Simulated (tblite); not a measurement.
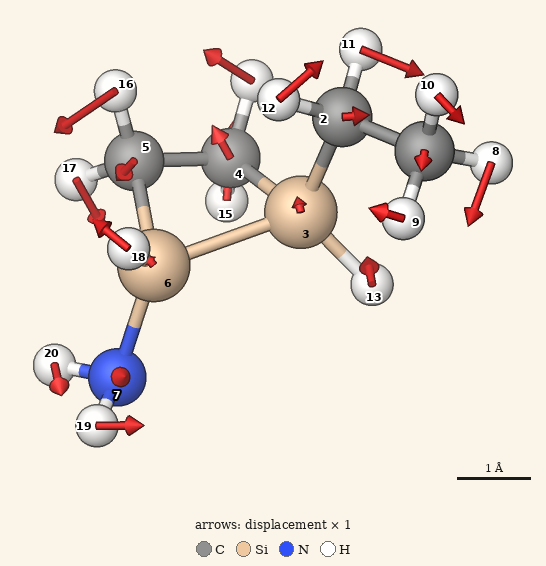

A relaxation of C₄H₁₃NSi₂. The starting structure is drawn; red arrows show the displacements, at their true length. The two geometries are superimposed by the best rigid fit.

Style: ball-and-stick. Shown from a free direction.

The calculation used tblite 0.8.0, GFN2-xTB geometry optimisation, gas phase. 

**Which element moves most?**

Hydrogen: up to 1.33 Å, against 0.56 Å for carbon.

**Describe the change and its energy.**

The atom that moves furthest after the best rigid fit is an H atom (1.33 Å). By element the largest moves are H 1.33 Å, C 0.56 Å, N 0.41 Å, Si 0.24 Å. Among the contacts that change: Si–Si 2.220 → 2.322 Å, C–Si 1.863 → 1.927 Å, C–Si 1.846 → 1.908 Å, H–N 1.054 → 1.007 Å. Bond angles that change, for instance: Si–N–H 108.2° → 118.6°, C–Si–Si 111.7° → 121.9°, Si–Si–H 112.9° → 122.5°. Among other motions, torsion angles change about C–C by about 40°, C–Si by about 40°, C–Si by about 35°. The energy falls by 94.2 kJ/mol in 189 geometry steps.

The GFN2-xTB geometry optimisation behind this (20 atoms in its input) took 4.6 s on one thread of Intel Xeon at 2.5 GHz, with a peak memory of 0.18 GiB. The host was shared with other jobs, which can slow a run.
